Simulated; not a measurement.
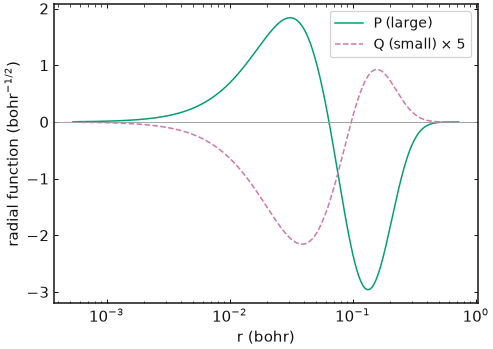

The Am⁷⁶⁺ ion in the configuration [Ar] 4f1 (4f5/2: 1). The calculation used the in-house radial solver at this level: Dirac Kohn-Sham, BLYP, spin-unpolarised, spherical densities, finite nucleus.

The plot shows the large and small radial components of one occupied spinor.

> Which spinor (n, l, j) is it?

It is 3p3/2. The spinor has κ = −2: the large component has l = 1 and 1 radial node (r = 0.0638 bohr), the small one has l = 2. The small component carries 1.1 % of the norm; ⟨r⟩ = 0.140 bohr and the eigenvalue is −10.30 keV. The nodes of P give n − l − 1 and its extent picks the shell; Q has as many nodes as P for κ < 0 and one more for κ > 0.

Timing: the run behind this took 0.07 s (wall time) on one thread (processor not recorded).
